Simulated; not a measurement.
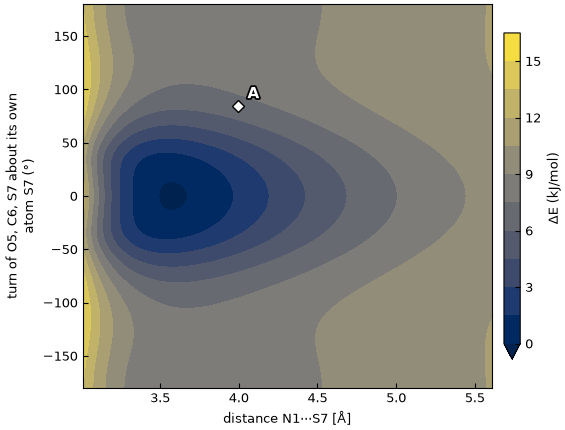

The pair H₃N···COS. The turn is about an axis along (−0.58, −0.70, −0.42) in the frame of the relaxed pair, normal to the line between the partners. Coordinates scanned: (1) distance N1···S7; (2) turn of O5, C6, S7 about its own atom S7. Grid: 15 × 15 points. Points are written as (first, second). All energies are given in kJ/mol relative to the lowest grid point. These are results of an electronic-structure code, RKS PBE0-D4/def2-SVPD, not measurements.

Drawn: filled contours, the point A. Between grid points the surface is interpolated.

### Is A at rest? If not, where is it pushed?

A, at (3.993 Å, 84°), is not a stationary point. The computed force is 2.6 kJ/mol for each Å towards smaller values of distance N1···S7 and 0.062 kJ/mol for each degree towards smaller values of the second coordinate.

Timing: the run behind this (7 atoms in its input) took 4.4 min of wall time on one thread of AMD EPYC 9R45 (Zen 5). The host was shared with other jobs. The program was a development build.
